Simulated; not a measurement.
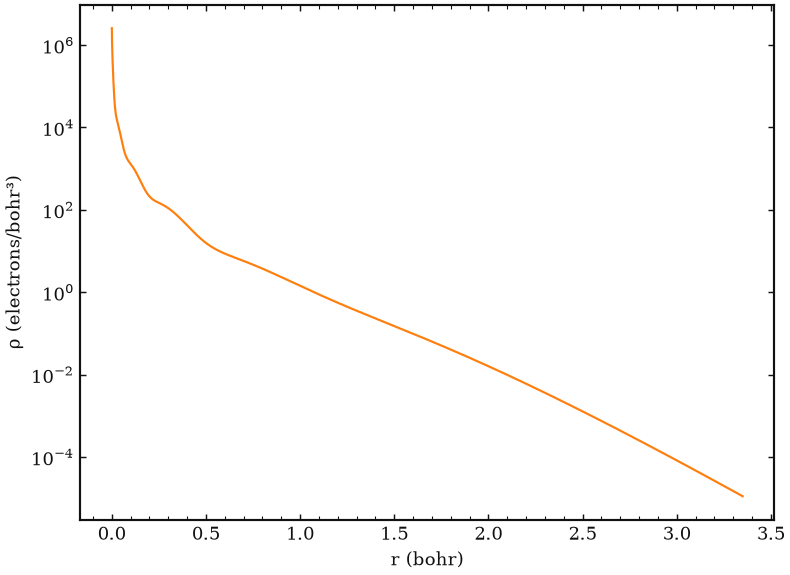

The uranium ion U¹²⁺; electrons: [Kr] 4d10 4f14 5s2 5p5 5d10 6s2 6p1 (high spin). All numbers are computed, not measured: scalar-relativistic Kohn-Sham, LDA (Slater exchange, Perdew-Wang correlation), spin-polarised, spherical densities, finite nucleus (the in-house radial solver).

```
Z 92
configuration [Kr] 4d10 4f14 5s2 5p5 5d10 6s2 6p1
relativity scalar-relativistic
functional lda,pw
spin polarised
nucleus finite rms 5.8571 fm
c 137.035999084
```

The plot shows the electron density ρ(r) on a logarithmic scale.

### Read the plot.

The density falls from 2.6×10⁶ electrons/bohr³ at the inner end (r = 0.00055 bohr) to 0.001 at r = 2.55 bohr, a common measure of the size of an atom or ion. The steps in the slope mark the shells; the radial density has its minima at 0.017, 0.075 and 0.21 bohr.

Run time: the run behind this needed 0.51 s of wall time on one thread (processor not recorded).
